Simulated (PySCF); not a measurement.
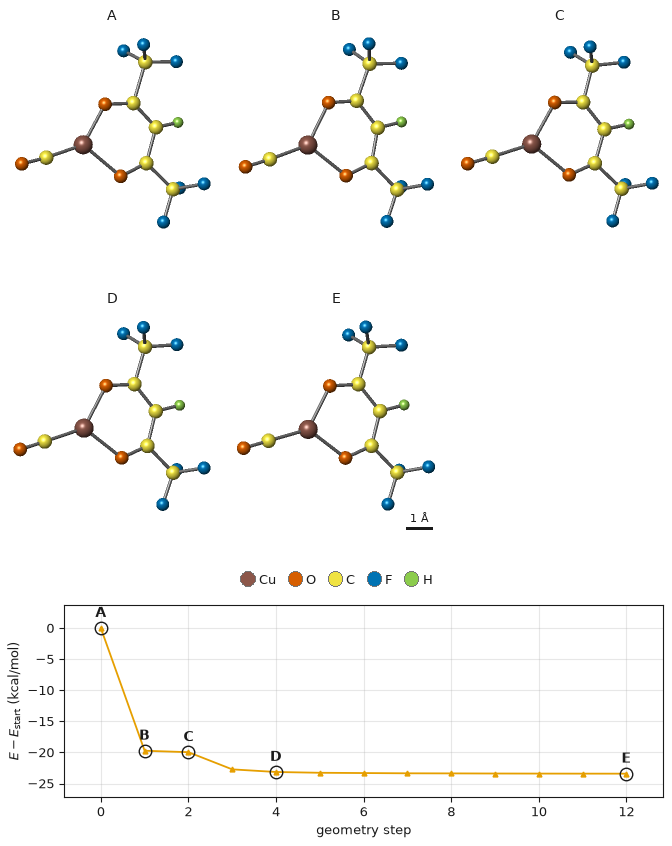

Frames of a relaxation of C$_{6}$HCuF$_{6}$O$_{3}$, marked on the history of the run. A ball-and-stick model, seen at a tilt.

The start comes from GFN2-xTB. Its atoms were then displaced at random by about 0.03 Å.

Method: PySCF 2.14.0, density-fitted response routines, PBE0-D3(BJ)/def2-SVP geometry optimisation, gas phase. 

### What happens along the run?

An F atom moves most after the best rigid fit: 0.18 Å. By element the largest moves are F 0.18 Å, O 0.10 Å, H 0.09 Å, C 0.09 Å, Cu 0.07 Å. Some distances before and after: C–C 1.703 → 1.536 Å, Cu–O 1.860 → 1.956 Å, C–Cu 1.715 → 1.807 Å, C–H 1.004 → 1.088 Å. Bond angles that change, for instance: C–C–H 125.7° → 118.8°, O–C–C 134.5° → 128.3°, C–C–C 116.7° → 122.4°. The energy falls by 23.4 kcal/mol in 12 geometry steps. From step 0 to 1: F and O atoms move most (0.12 Å), energy −19.7 kcal/mol. From step 1 to 2: an F atom moves most (0.17 Å), energy −0.23 kcal/mol. From step 2 to 4: F and O atoms move most (0.11 Å), energy −3.19 kcal/mol. From step 4 to 12: an F atom moves most (0.10 Å), energy −0.27 kcal/mol.

The PBE0-D3(BJ)/def2-SVP geometry optimisation behind this (17 atoms in its input) took 5.6 min of wall time on 2 threads of Intel Xeon Platinum 8488C, with a peak memory of 2 GiB. The host was shared with other jobs, which can slow a run.
